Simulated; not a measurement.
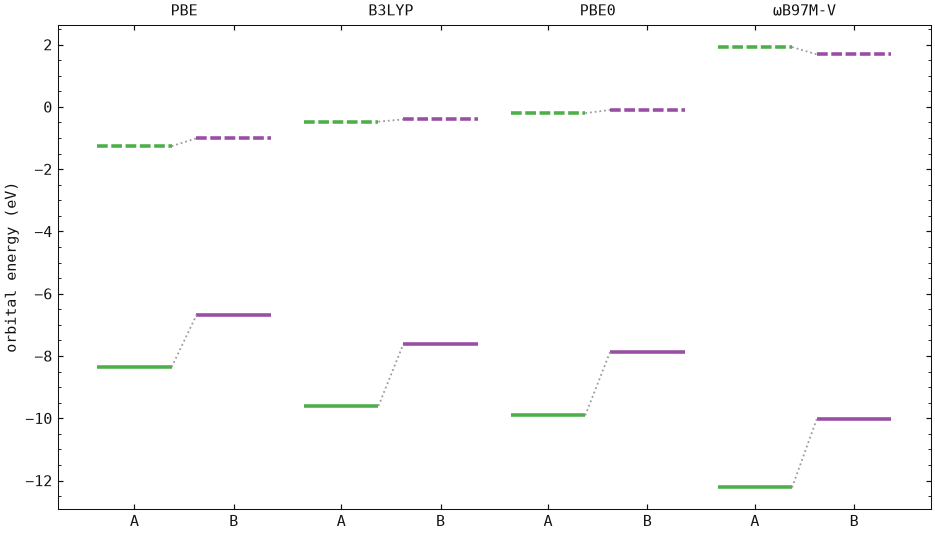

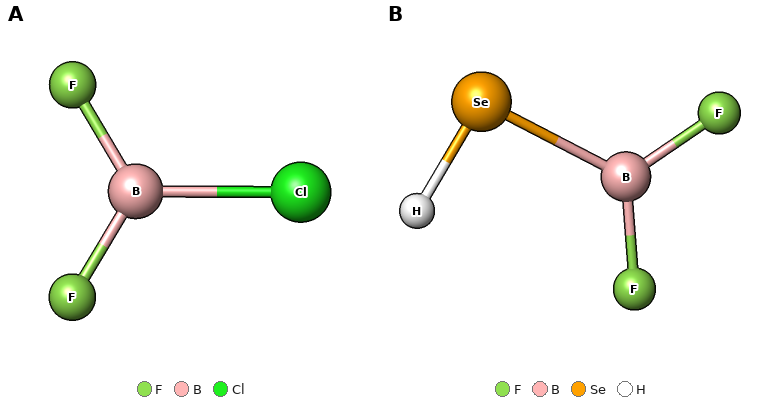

One change: A, BClF₂ (SMILES FB(F)Cl), becomes B, BHSeF₂ (SMILES FB(F)[SeH]). Cl on B is replaced by SeH. HOMO (solid) and LUMO (dashed) computed in def2-TZVPP at PBE0-D4/def2-TZVP geometries, both minima by their frequencies, gas phase. Empty levels above zero depend strongly on the basis.

**What does the change do to HOMO and LUMO?**

PBE: the HOMO rises by 1.67 eV, the LUMO rises by 0.26 eV, and the separation goes from 7.09 to 5.68 eV. B3LYP: the HOMO rises by 1.98 eV, the LUMO rises by 0.07 eV, and the separation goes from 9.13 to 7.22 eV. PBE0: the HOMO rises by 2.04 eV, the LUMO rises by 0.10 eV, and the separation goes from 9.71 to 7.77 eV. ωB97M-V: the HOMO rises by 2.21 eV, the LUMO falls by 0.24 eV, and the separation goes from 14.14 to 11.70 eV.

**Do the functionals agree on the effect?**

Not on every direction; the HOMO shift lies between 1.67 and 2.21 eV and the LUMO shift between −0.24 and 0.26 eV, while the separations themselves differ by up to 7.1 eV between functionals.
